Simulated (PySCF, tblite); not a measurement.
# C₆H₁₀: changes of charge

What do calculations give for the changes of charge of C₆H₁₀ (`CC#CCCC`)?

Programs: tblite 0.8.0 and PySCF 2.14.0, with routines of our own; each step states its level. All values are computed. Atoms count from 0.

## (1) The system as given

16 atoms, charge 0, multiplicity 1; geometry from: start built from the parent or by distance geometry.

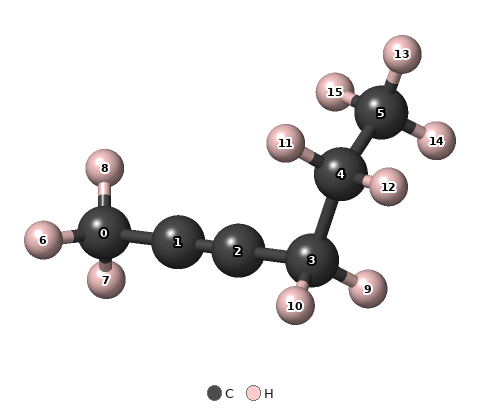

The starting geometry (carbon dark grey, hydrogen pink).

## (2) Relaxing the molecule with GFN2-xTB

The job: settings as JSON, then the geometry in Å.

```
{"job": {"kind": "relax", "xc": "GFN2-xTB", "basis": "xTB"}, "charge": 0, "multiplicity": 1}
C      3.096600     0.608800     0.411200
C      1.782100     0.136300    -0.101600
C      0.752400    -0.279300    -0.480700
C     -0.560800    -0.748500    -1.002500
C     -1.733600     0.078000    -0.472000
C     -1.992600    -0.072400     1.002200
H      3.510300     1.353900    -0.283800
H      3.804200    -0.199500     0.528900
H      2.974200     1.087200     1.392200
H     -0.708400    -1.812900    -0.684700
H     -0.554700    -0.742700    -2.084900
H     -1.572500     1.133900    -0.716700
H     -2.647800    -0.223000    -1.002500
H     -2.854600     0.507700     1.296300
H     -2.171400    -1.100900     1.273400
H     -1.138500     0.291100     1.620600
```

Command:

```
$ OMP_NUM_THREADS=1 python redox_run.py task.json out
```

The driver reads the jobs from task.json and runs them one after another.

Standard output:

```text
step      E/eV     max force
  0    -486.54974    4.236
  1    -486.23112    9.003
  2    -486.66019    0.821
  3    -486.66816    0.255
  4    -486.67345    0.366
  5    -486.68374    0.212
  6    -486.68631    0.129
  7    -486.68924    0.122
  8    -486.69028    0.111
  9    -486.69113    0.067
 10    -486.69166    0.052
 11    -486.69211    0.048
 12    -486.69243    0.049
 13    -486.69274    0.051
 14    -486.69307    0.054
 15    -486.69342    0.054
 16    -486.69374    0.044
 17    -486.69404    0.045
 18    -486.69435    0.047
 19    -486.69462    0.047
 20    -486.69481    0.033
 21    -486.69494    0.027
 22    -486.69506    0.032
 23    -486.69520    0.043
 24    -486.69533    0.035
 25    -486.69544    0.025
 26    -486.69553    0.024
 27    -486.69563    0.033
 28    -486.69574    0.033
 29    -486.69586    0.030
 30    -486.69598    0.031
 31    -486.69612    0.034
 32    -486.69631    0.051
 33    -486.69659    0.049
 34    -486.69693    0.055
 35    -486.69729    0.056
 36    -486.69761    0.047
 37    -486.69785    0.047
 38    -486.69802    0.030
 39    -486.69814    0.029
 40    -486.69826    0.030
 41    -486.69837    0.028
 42    -486.69844    0.021
 43    -486.69848    0.018
 44    -486.69853    0.017
 45    -486.69857    0.018
 46    -486.69860    0.013
 47    -486.69862    0.011
 48    -486.69863    0.009
```

The steps of the relaxation: (not every step is listed) (the energy doesn't fall at every step)

```
step  energy from step 0 (eV)  largest force (eV/Å)
   0                   0.0000                4.2355
   1                   0.3186                9.0027
   2                  -0.1105                0.8210
   3                  -0.1184                0.2552
   4                  -0.1237                0.3663
   5                  -0.1340                0.2125
   6                  -0.1366                0.1294
   7                  -0.1395                0.1217
   8                  -0.1405                0.1109
  11                  -0.1424                0.0475
  14                  -0.1433                0.0536
  17                  -0.1443                0.0450
  20                  -0.1451                0.0325
  23                  -0.1455                0.0435
  26                  -0.1458                0.0243
  29                  -0.1461                0.0297
  32                  -0.1466                0.0506
  35                  -0.1476                0.0560
  38                  -0.1483                0.0297
  41                  -0.1486                0.0278
  43                  -0.1487                0.0177
  44                  -0.1488                0.0174
  45                  -0.1488                0.0177
  46                  -0.1489                0.0126
  47                  -0.1489                0.0107
  48                  -0.1489                0.0090
```

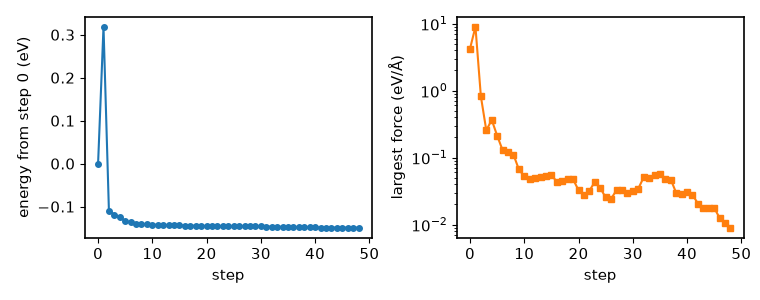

Energy and force, step by step.

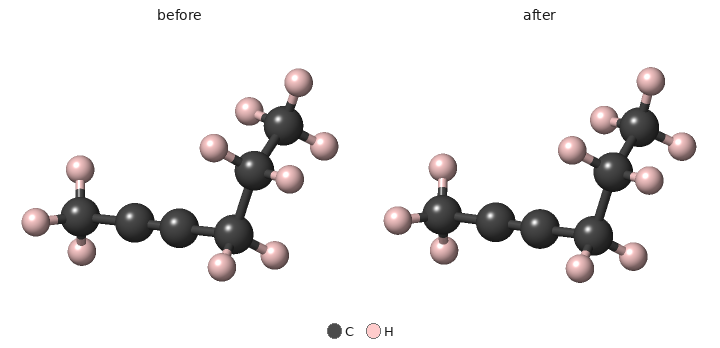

Before and after, at one scale.

Close pairs (by a distance rule), those that changed most:

```
  bond  before (Å)  after (Å)  change (Å)
 C0–C1       1.488      1.448      -0.040
 C2–C3       1.489      1.451      -0.038
C5–H15       1.115      1.088      -0.027
 C3–H9       1.121      1.095      -0.026
 C1–C2       1.173      1.198      +0.025
 C4–C5       1.504      1.523      +0.019
C3–H10       1.082      1.095      +0.012
C5–H14       1.079      1.089      +0.010
```

The next job starts from the end point, and lists it.

## (3) Harmonic vibrations with GFN2-xTB

The job: settings as JSON, then the geometry in Å.

```
{"job": {"kind": "ir", "xc": "GFN2-xTB", "basis": "xTB"}, "charge": 0, "multiplicity": 1}
C      3.012931     0.619646     0.434875
C      1.748817     0.125415    -0.070305
C      0.708978    -0.291490    -0.495834
C     -0.563218    -0.768876    -1.005971
C     -1.734159     0.078146    -0.494043
C     -1.910116    -0.056004     1.013029
H      3.429360     1.354444    -0.254245
H      3.720282    -0.202553     0.543419
H      2.869167     1.090665     1.407325
H     -0.702361    -1.810729    -0.700746
H     -0.537092    -0.735909    -2.099695
H     -1.554060     1.125275    -0.747608
H     -2.648489    -0.239467    -1.001596
H     -2.711927     0.589969     1.364206
H     -2.153648    -1.082675     1.280407
H     -0.989664     0.222031     1.522058
```

Standard output:

```text
mode    cm-1     km/mol
  1     -27.9      0.00
  2      80.2      0.12
  3     123.7      0.80
  4     217.1      2.39
  5     232.3      2.04
  6     271.9      1.03
  7     305.4      0.04
  8     341.0      0.93
  9     482.3      0.41
 10     737.4      1.69
 11     833.9      8.96
 12     890.3      2.07
 13     934.9      4.59
 14    1024.4      5.73
 15    1027.0      7.70
 16    1069.1      0.69
 17    1091.4      5.22
 18    1117.7      0.96
 19    1206.3     30.43
 20    1207.5      1.58
 21    1254.5      0.44
 22    1331.5      0.98
 23    1343.3      2.88
 24    1392.9      1.37
 25    1414.5      2.10
 26    1454.9      0.87
 27    1461.7      4.00
 28    1462.0      4.20
 29    1489.8      0.03
 30    1502.3      2.03
 31    1506.4      1.76
 32    2421.0      1.02
 33    2934.7     34.79
 34    2950.3     28.56
 35    2966.3     73.75
 36    2982.7     41.77
 37    2997.6     31.06
 38    2998.1     30.23
 39    3007.1     35.41
 40    3025.9     60.06
 41    3032.4     51.32
 42    3038.0     24.83
ZPE 365.994  H(298)-E 390.082  G(298)-E 281.719 kJ/mol  S 363.45 J/(mol K)
```

Which atoms move in the most intense modes:

```
cm⁻¹  km/mol                               atoms
1206    30.4  H9 25 %, C2 21 %, C1 20 %, C0 11 %
2935    34.8                   H10 45 %, H9 45 %
2966    73.8                  H12 72 %, H11 12 %
2983    41.8                  H11 76 %, H12 16 %
2998    31.1                    H6 57 %, H8 33 %
3007    35.4           H7 35 %, H8 33 %, H6 30 %
3026    60.1                            H14 83 %
3032    51.3                            H13 79 %
```

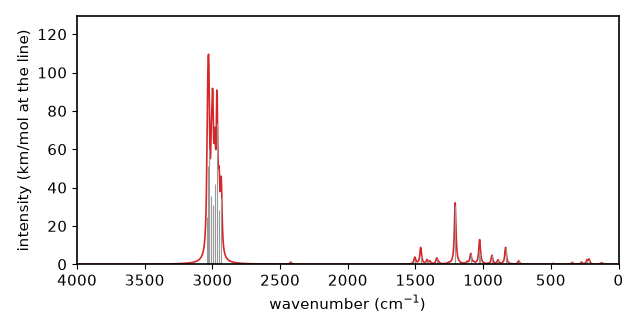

The infrared spectrum from these modes, unscaled. Lines are broadened to a width of 14 cm⁻¹ (Lorentzian).

## (4) Relaxing the molecule at PBE0-D3(BJ)/def2-SVP

Settings changed since step 3:

```diff
@@ -1,2 +1,2 @@
-{"job": {"kind": "ir", "xc": "GFN2-xTB", "basis": "xTB"}, "charge": 0, "multiplicity": 1}
+{"job": {"xc": "PBE0", "basis": "def2-SVP", "d3": "d3bj", "grid": 1, "kind": "geom"}, "charge": 0, "multiplicity": 1}
 C      3.012931     0.619646     0.434875
```

Standard output:

```text
step   0  E = -234.15019154  max force = 0.020793
step   1  E = -234.15214042  max force = 0.002125
step   2  E = -234.15218144  max force = 0.000320
step   3  E = -234.15219278  max force = 0.000394
optimisation converged
```

Wall time 20 s (1 thread of Arm Neoverse V2, shared host); peak memory 0.51 GiB.

The steps of the relaxation:

```
step  energy from step 0 (eV)  largest force component (eV/Å)
   0                   0.0000                          1.0692
   1                  -0.0530                          0.1093
   2                  -0.0541                          0.0165
   3                  -0.0545                          0.0203
```

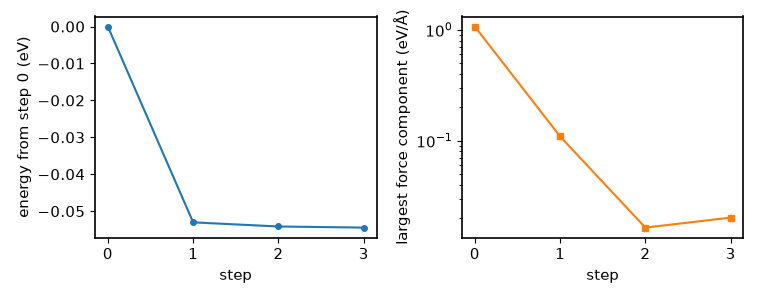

Energy and largest force along the relaxation.

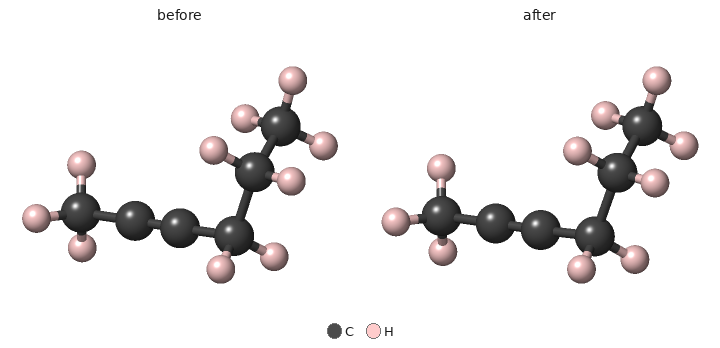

Before and after, at one scale.

Close pairs (by a distance rule), those that changed most:

```
  bond  before (Å)  after (Å)  change (Å)
 C1–C2       1.198      1.213      +0.015
C5–H14       1.089      1.102      +0.013
C5–H15       1.088      1.101      +0.013
C5–H13       1.088      1.100      +0.012
 C0–H8       1.090      1.101      +0.011
 C0–H6       1.090      1.101      +0.011
 C0–H7       1.090      1.101      +0.011
 C3–H9       1.095      1.105      +0.010
```

The next job starts from the end point, and lists it.

```
                         at the end point                value
  point group (found at 0.08 Å tolerance)                   C1
rotational constants (GHz, main isotopes)  7.787, 1.602, 1.412
                        dipole moment (D)                 0.15
```

## (5) Harmonic vibrations (C6H10): PBE0-D3(BJ)/def2-SVP

The job: settings as JSON, then the geometry in Å.

```
{"job": {"xc": "PBE0", "basis": "def2-SVP", "d3": "d3bj", "grid": 2, "kind": "hessian"}, "charge": 0, "multiplicity": 1}
C      3.058269     0.583314     0.430111
C      1.779860     0.110708    -0.079400
C      0.717630    -0.287056    -0.509289
C     -0.575242    -0.737349    -1.016315
C     -1.762571     0.071414    -0.480541
C     -1.935399    -0.032122     1.025639
H      3.509708     1.325379    -0.247018
H      3.774925    -0.245300     0.542307
H      2.943516     1.059471     1.416535
H     -0.712229    -1.803632    -0.762357
H     -0.564329    -0.689293    -2.118534
H     -1.631109     1.126518    -0.771620
H     -2.674969    -0.279639    -0.990450
H     -2.780934     0.579523     1.374553
H     -2.125100    -1.072498     1.335114
H     -1.030260     0.310247     1.550438
```

Standard output:

```text
coarse grid: 12720 points
cycle   1  E = -234.0752373195  dE =  4.276e-01  |g| = 3.712e-01  |ddm| = 4.052e+00
cycle   2  E = -234.0805626027  dE = -5.325e-03  |g| = 3.529e-01  |ddm| = 8.467e-01
cycle   3  E = -234.1150917412  dE = -3.453e-02  |g| = 5.082e-02  |ddm| = 4.254e-01
cycle   4  E = -234.1152719045  dE = -1.802e-04  |g| = 4.288e-02  |ddm| = 8.010e-02
cycle   5  E = -234.1157181141  dE = -4.462e-04  |g| = 9.444e-03  |ddm| = 4.269e-02
cycle   6  E = -234.1157394948  dE = -2.138e-05  |g| = 2.116e-03  |ddm| = 1.075e-02
cycle   7  E = -234.1157407107  dE = -1.216e-06  |g| = 2.210e-04  |ddm| = 2.866e-03
final grid: 120968 points
cycle   8  E = -234.1521976310  dE = -2.658e-05  |g| = 7.106e-03  |ddm| = 2.984e-02
cycle   9  E = -234.1521957847  dE =  1.846e-06  |g| = 7.679e-03  |ddm| = 1.469e-02
cycle  10  E = -234.1522114096  dE = -1.562e-05  |g| = 5.034e-04  |ddm| = 7.668e-03
cycle  11  E = -234.1522114673  dE = -5.761e-08  |g| = 2.172e-04  |ddm| = 6.940e-04
cycle  12  E = -234.1522114762  dE = -8.972e-09  |g| = 1.125e-04  |ddm| = 2.704e-04
cycle  13  E = -234.1522114794  dE = -3.186e-09  |g| = 1.536e-05  |ddm| = 1.143e-04
cycle  14  E = -234.1522114795  dE = -5.775e-11  |g| = 2.712e-06  |ddm| = 2.336e-05
converged SCF energy = -234.1522114795

mode    cm-1
  1     -42.2
  2      86.8
  3     125.8
  4     215.5
  5     244.7
  6     299.3
  7     377.5
  8     411.7
  9     538.2
 10     710.9
 11     809.7
 12     872.2
 13     902.6
 14    1030.6
 15    1031.4
 16    1050.8
 17    1096.8
 18    1116.6
 19    1184.7
 20    1239.7
 21    1282.2
 22    1355.2
 23    1363.6
 24    1393.3
 25    1403.1
 26    1439.5
 27    1445.2
 28    1446.0
 29    1460.7
 30    1468.0
 31    1478.0
 32    2385.5
 33    3046.7
 34    3050.2
 35    3053.7
 36    3064.1
 37    3096.6
 38    3115.9
 39    3140.8
 40    3141.6
 41    3146.9
 42    3156.1
ZPE 372.759  H(298)-E 396.147  G(298)-E 289.433 kJ/mol  S 357.92 J/(mol K)
```

Run time: 5.5 min. Hardware: 1 thread of Arm Neoverse V2, shared host; peak memory 1.9 GiB.

Zero-point energy 372.76 kJ/mol (xTB gave 365.99). The log holds an imaginary mode, so this geometry is no minimum and the value is not that of one.

## (6) Relaxing the molecule at PBE0-D3(BJ)/def2-SVP

The job: settings as JSON, then the geometry in Å.

```
{"job": {"xc": "PBE0", "basis": "def2-SVP", "d3": "d3bj", "grid": 1, "kind": "geom"}, "charge": 0, "multiplicity": 1}
C      3.057966     0.584626     0.429439
C      1.779863     0.109587    -0.078609
C      0.717911    -0.290373    -0.507156
C     -0.574719    -0.743193    -1.012583
C     -1.762054     0.069996    -0.483492
C     -1.936318    -0.023045     1.023240
H      3.438374     1.435628    -0.175667
H      3.823093    -0.220919     0.402359
H      2.965906     0.930097     1.481585
H     -0.712730    -1.807659    -0.751559
H     -0.562618    -0.702589    -2.115112
H     -1.629684     1.123015    -0.781720
H     -2.674192    -0.284024    -0.991824
H     -2.781892     0.591403     1.367143
H     -2.126755    -1.061190     1.339763
H     -1.031506     0.322618     1.546462
```

Standard output:

```text
step   0  E = -234.15200717  max force = 0.005886
step   1  E = -234.14939152  max force = 0.022928
step   2  E = -234.15158060  max force = 0.010863
step   3  E = -234.15211641  max force = 0.003260
step   4  E = -234.15218510  max force = 0.000792
step   5  E = -234.15217602  max force = 0.001602
step   6  E = -234.15218755  max force = 0.000710
step   7  E = -234.15218754  max force = 0.000948
step   8  E = -234.15219362  max force = 0.000152
optimisation converged
```

It took 45 s on 1 thread of Arm Neoverse V2, shared host; peak memory 0.52 GiB.

Along the way: (the energy doesn't fall at every step)

```
step  energy from step 0 (eV)  largest force component (eV/Å)
   0                   0.0000                          0.3027
   1                   0.0712                          1.1790
   2                   0.0116                          0.5586
   3                  -0.0030                          0.1676
   4                  -0.0048                          0.0407
   5                  -0.0046                          0.0824
   6                  -0.0049                          0.0365
   7                  -0.0049                          0.0487
   8                  -0.0051                          0.0078
```

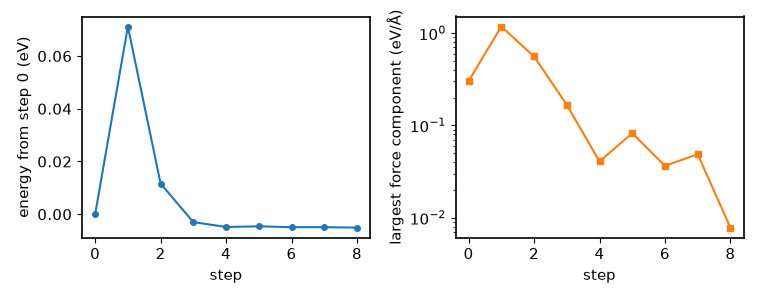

Energy and force, step by step.

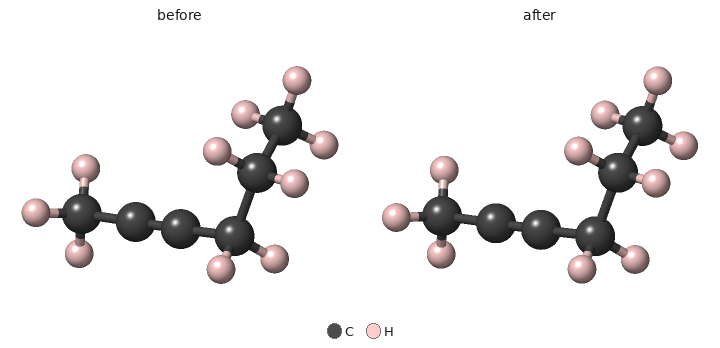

The geometry before (left) and after (right).

Distances of close pairs at the start and the end, largest changes first:

```
  bond  before (Å)  after (Å)  change (Å)
 C0–H6       1.111      1.101      -0.010
 C0–H7       1.111      1.102      -0.010
 C0–H8       1.111      1.102      -0.010
 C4–C5       1.520      1.519      -0.001
 C0–C1       1.455      1.455      -0.001
 C3–H9       1.105      1.105      +0.000
 C2–C3       1.460      1.459      -0.000
C4–H11       1.102      1.103      +0.000
```

The next job starts from the end point, and lists it.

```
                         at the end point                value
  point group (found at 0.08 Å tolerance)                   C1
rotational constants (GHz, main isotopes)  7.790, 1.603, 1.412
                        dipole moment (D)                 0.15
```

(Part 1 of 3 ends here.)
